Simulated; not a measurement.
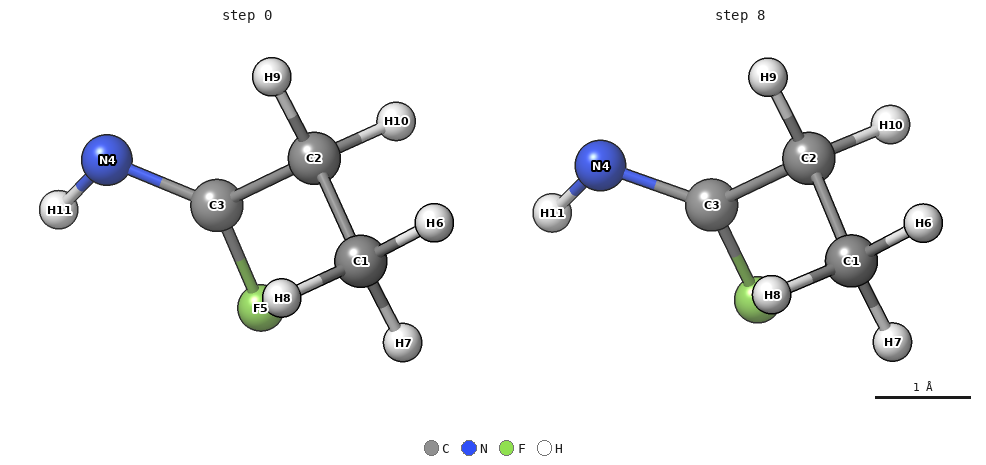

The structure of C3H6FN before (left) and after (right) a relaxation, at one scale.

The picture is a ball-and-stick view, seen from a free direction.

The start comes from PBE-D4/def2-SVP.

Method: RKS PBE0-D4/def2-TZVP. (force threshold 0.005 eV/Å; at most 150 steps)

Q: Summarise the run.

A: The atom that moves furthest after the best rigid fit is F5 (0.12 Å). By element the largest moves are F 0.12 Å, N 0.09 Å, H 0.08 Å, C 0.03 Å. Some distances before and after: C2–H10 1.113 → 1.095 Å, C3–N4 1.264 → 1.247 Å, C1–H6 1.107 → 1.091 Å, C3–F5 1.373 → 1.357 Å. The energy falls by 0.054 eV in 8 geometry steps. The largest force component goes from 0.88 to 0.0011 eV/Å. Cost: 24 s on 4 threads of Arm Neoverse V1, on a shared host.
